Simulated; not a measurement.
# Where the states of liquid Bi at 573 K lie

Liquid Bi at 573 K. The cell, 122 atoms, is a snapshot of molecular dynamics with a machine-learned potential. Computed with PBE (a plane-wave cutoff of 420 eV and the Γ point alone). The curves show what each shell contributes.

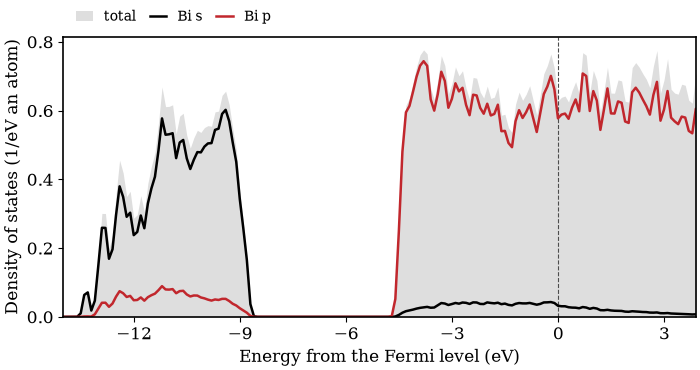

There is no gap: within half an eV of the Fermi level the cell has 0.68 states per eV and atom on average, almost all Bi p. The group between −13.3 and −8.8 eV holds 2 electrons a bismuth atom: the Bi s shell. Spin–orbit coupling is left out. Another cell of the same composition would give a somewhat different curve.

Run time: 2.6 min on 8 threads of Arm Neoverse V1, shared host (SCF and DOS, PBE, Bi, 122 atoms, k-mesh 1×1×1, cutoff 420 eV).
